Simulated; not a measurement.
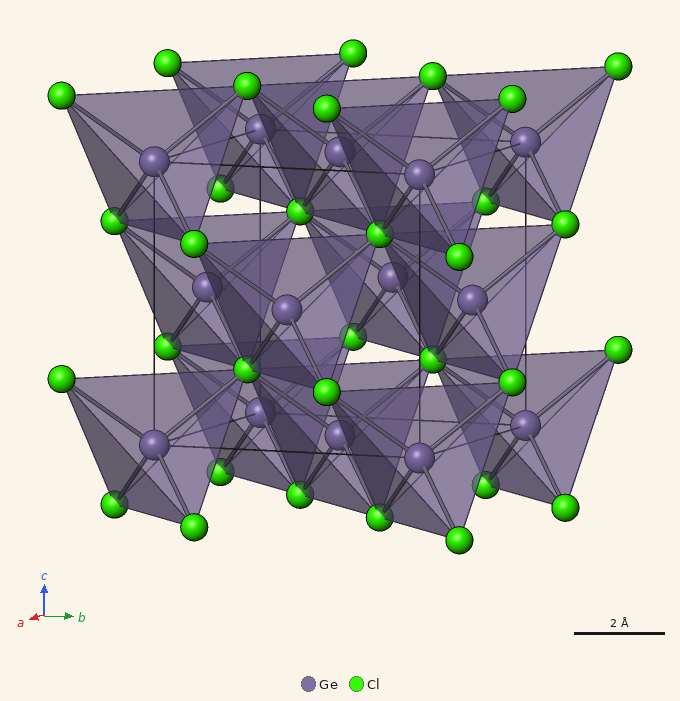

Fig. 1: The input geometry (polyhedral view of the cell 4 times as large as that of the calculation, set on its symmetry axes, seen slightly off an axis; polyhedra are completed across the faces of the cell).

GeCl: single-point calculation

System: GeCl (2 atoms in the cell).
Method: DFT, PBE, plane waves, PAW, no spin polarisation.

The structure was made by swapping elements on the sites of another compound; it need not be a known phase.

Input file:
```yaml
crystal:
  lattice:
    - [0.0, 3.1852727369, 3.1852727369]
    - [3.1852727369, 0.0, 3.1852727369]
    - [3.1852727369, 3.1852727369, 0.0]
  atoms:
    - { symbol: Ge, position: [0.0, 0.0, 0.0] }
    - { symbol: Cl, position: [0.25, 0.25, 0.25] }
basis:
  ecutwfc: 420
  precision: f64
kpoints:
  mp_grid: { grid: [8, 8, 8] }
hamiltonian:
  xc: pbe
scf:
  occupations: { method: gaussian, width: 0.1 }
  eigensolver: { kind: davidson }
output:
  forces: true
  eigenvalues: true
  stress: true
```

Hardware: 1 thread of Arm Neoverse V2, 24 GiB of memory available, shared host.

Command:
```bash
dft run input.yaml --threads 1 --pin off --max-ram 2560MiB --backend cpu --events-out ev --progress --plain --runs-dir out
```

What the program printed:
```
Engine: dft, aarch64-unknown-linux-gnu
Pseudopotentials: kind: paw
Pseudopotential: Ge, paw, valence charge 14, recommended cutoff 420 eV (normal), Ge.paw
Pseudopotential: Cl, paw, valence charge 7, recommended cutoff 420 eV (normal), Cl.paw
Functional definition: PBE
  parameter kappa = 0.804
  parameter beta = 0.06672455060314922
  exchange = pbe_x(kappa = kappa, mu = beta*pi^2/3)
  correlation = pbe_c(beta = beta)
Crystal: 2 atoms, lattice volume = 64.635 Å³
Basis set: ecut = 420 eV, 1243 PW (Γ), exchange–correlation on 64×64×64 points (8 copies of the dense FFT grid, shifted against one another)
Bands: 15, of which v1, the nominal top of the filled ones, is band 11 counted from 1 (10 counted from 0)
Symmetry: 24 space group operations
Space group: F-43m (ITA 216), of the structure as read, at distance tolerance 4.0e-5 Å
k-points: 29 of 512 (time reversal used)
Non-local potential: Ge, projectors of the file, l = 0: 2, l = 1: 2, l = 2: 3, l = 3: 1
Non-local potential: Cl, projectors of the file, l = 0: 2, l = 1: 2, l = 2: 2
PAW form: soft (Blöchl's): semilocal exchange-correlation on the pseudo side does not see the compensation charge
PAW one-centre angular grid: Ge, 590 points (default); XC on 64 Gauss nodes
PAW one-centre angular grid: Cl, 110 points (default); XC on 64 Gauss nodes
Initial density: superposition of atomic densities (neutral atoms: chi_scale 0, normalization atom), corrected by the library's trained network
Initial wavefunctions: pseudopotential atomic-orbital guess
Functional: x = pbe(κ = 0.804, μ = 0.2195149727645171), c = pbe(β = 0.06672455060314922)
SCF iter   1: F=—  HF=-5373.873063 eV  |F-HF|=—  |Δ(HF+E_count)|=         —  Δρ=1.79e-3  dr2=2.72e-3  ethr=1.77e-3  ⟨swp⟩=9.0  Hψ=1895  notcnv=0
preconditioner: auto → LDOS  [metal: Δε(μ)=0.054 eV  Ē_g=8.613 eV  σ=0.100 eV  W_gap=0.29  n_scr=14 (ndim 8)  ℏωp=13.9 eV  f_vac=0.128  D(μ)=1.90/eV (n_scr^D=14)  β→1.0]
SCF iter   2: F=—  HF=-5373.874599 eV  |F-HF|=—  |Δ(HF+E_count)|=   1.54e-3  Δρ=5.99e-4  dr2=3.51e-4  ethr=1.30e-5  ⟨swp⟩=3.3  Hψ=1053  notcnv=0
SCF iter   3: F=—  HF=-5373.874965 eV  |F-HF|=—  |Δ(HF+E_count)|=   3.67e-4  Δρ=4.74e-4  dr2=1.36e-4  ethr=1.67e-6  ⟨swp⟩=3.0  Hψ=949  notcnv=0
iter 4 solved again at ethr=6.09e-8 eV; its pass at ethr=6.48e-7 eV (dr2=1.28e-5 eV) is discarded
SCF iter   4: F=—  HF=-5373.874855 eV  |F-HF|=—  |Δ(HF+E_count)|=   1.11e-4  Δρ=1.29e-4  dr2=1.28e-5  ethr=6.09e-8  ⟨swp⟩=2.0  Hψ=1787  notcnv=0
SCF iter   5: F=—  HF=-5373.874866 eV  |F-HF|=—  |Δ(HF+E_count)|=   1.17e-5  Δρ=2.39e-5  dr2=6.35e-7  ethr=6.08e-8  ⟨swp⟩=3.1  Hψ=973  notcnv=0
SCF iter   6: F=-5373.874867 eV  HF=-5373.874867 eV  |F-HF|=3.36e-8  |Δ(HF+E_count)|=   6.15e-7  Δρ=5.45e-6  dr2=3.57e-8  ethr=3.02e-9  ⟨swp⟩=3.5  Hψ=890  notcnv=0
SCF 1 converged in 6 iterations: F = -5373.874867 eV  dr2 = 3.57e-8
  Residual-converged pass: ⟨swp⟩=3.0  Hψ=1036  notcnv=0  max |occ|·‖R‖ = 6.6e-6 eV (tolerance 6.7e-6 eV)  dr2=3.55e-8  dr2_onsite=2.79e-10  max |Δocc| = 1.4e-8
  greatest PAW one-centre occupation: 0.998 electrons in one spin orbital (limit 2), on the Ge atom at site 0 (counted from 0), in its partial waves of l = 2
SCF converged after 6 iterations
Free energy (F): -5373.874867 eV
Harris-Foulkes:  -5373.874867 eV  (|F-HF|=3.36e-8)
Internal energy: -5373.865399 eV  (E = F + TS)
E sigma→0 (E₀):  -5373.870133 eV
Entropy (-TS):   -0.009467 eV (-4.734 meV/atom)
Fermi energy:    4.563462 eV
--- Per-component energies (eV) ---
  E_band       = -248.827751
  E_kinetic    = 267.207206
  E_local      = -3087.766085  (includes V_loc(G=0)·N_el)
  E_nonlocal   = 440.601511
  E_hartree    = 1305.260520
  E_xc         = -180.431695
  E_vxc        = -183.175953  (∫ρ·V_xc dr)
  E_paw        = -2671.583048  (= ΣΔE_a)
  E_vpaw       = -296.221858  (= ΣTr[D̂ρ^β])
  E_aug_tail   = 0.000411  (compensation charges beyond the density's cutoff)
  E_ewald      = -1447.154219
  E_smearing   = -0.009467  (= −TS)
  E_closure    = 0.000000  (closes the sum)
  Σ components = -5373.874867   (vs F -5373.874867, Δ=0.00e0)
--- Forces (eV/Å), atoms counted from 1 ---
  atom   1  Ge    -0.00000000     0.00000000     0.00000000
  atom   2  Cl     0.00000000    -0.00000000    -0.00000000
  max |Σ_I F_I| component: 3.70e-16 eV/Å
--- Stress (GPa, compression-positive) ---
        0.024384       0.000000      -0.000000
        0.000000       0.024384       0.000000
       -0.000000       0.000000       0.024384
  P = ⅓ Tr σ = 0.0244 GPa (0.244 kbar)
--- Band table (eV; the first three rows and the last of 29) ---
  k-point 0: bands = ["-21.5483", "-21.5483", "-21.5483", "-21.5460", "-21.5460", "-12.7302", "-3.3758", "-0.6292", "-0.6292", "-0.6292", "4.9413", "4.9413", "4.9413", "8.5974", "11.7479"]
  k-point 1: bands = ["-21.5485", "-21.5482", "-21.5482", "-21.5460", "-21.5460", "-12.6989", "-3.6178", "-0.6730", "-0.6730", "-0.4437", "4.7896", "5.0379", "5.0379", "9.1608", "11.3465"]
  k-point 2: bands = ["-21.5488", "-21.5479", "-21.5479", "-21.5459", "-21.5459", "-12.6211", "-4.0994", "-0.7729", "-0.7729", "-0.1605", "4.7513", "5.2452", "5.2452", "10.0774", "11.0942"]
  k-point 28: bands = ["-21.5500", "-21.5473", "-21.5465", "-21.5461", "-21.5456", "-12.4293", "-4.8134", "-1.5296", "-1.4130", "1.2522", "4.8409", "4.9589", "6.6386", "8.9761", "10.9859"]
```

Key numbers:

- outcome: converged
- space group (tolerance 0.01 Å): F-43m (216)
- electrons treated: 21
- free energy: −5373.8749 eV
- Fermi energy: 4.563 eV
- gap on the k-point mesh: none (metallic)
- pressure: 0.02 GPa
- largest force (length of the vector): under 0.001 eV/Å
- wall time: 3.6 s
- peak memory: 0.3 GiB

Remarks:

Settings chosen away from the usual ones: kpoints.mp_grid.grid set to [8, 8, 8] (from [16, 16, 16]); scf.eigensolver.kind set to davidson; basis.precision set to f64. These settings are looser than, or depart from, a standard set-up, so the numbers are not reference values for this system. The cell holds an odd number of electrons but the run has no spin polarisation, so it comes out as a metal.
